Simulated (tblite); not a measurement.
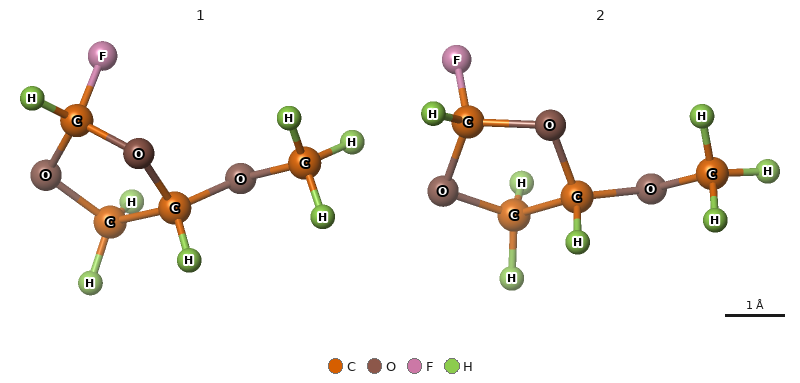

Two geometries of C4H7FO3, drawn at one scale. One is the start of a relaxation, the other its converged end. The picture is a ball-and-stick view, seen from a free direction.

Method: GFN2-xTB geometry optimisation, gas phase (tblite 0.8.0). 

Which one is relaxed?

Structure 1 is the relaxed one. The F atom moves most after the best rigid fit: 0.79 Å. By element the largest moves are F 0.79 Å, O 0.63 Å, H 0.58 Å, C 0.22 Å. Some distances before and after: C–O 1.431 → 1.361 Å, C–O 1.412 → 1.379 Å, C–F 1.353 → 1.385 Å, C–C 1.513 → 1.544 Å. Among the angles between lasting bonds that change: C–O–C 101.6° → 106.4°, C–C–H 113.3° → 108.8°, C–C–H 110.1° → 114.2°. Groups turn about C–O by about 40°, C–C by about 35°, C–O by about 30°. The energy falls by 38.4 kJ/mol in 71 geometry steps. The run took 0.64 s on 1 thread of Arm Neoverse N1, on a shared host.
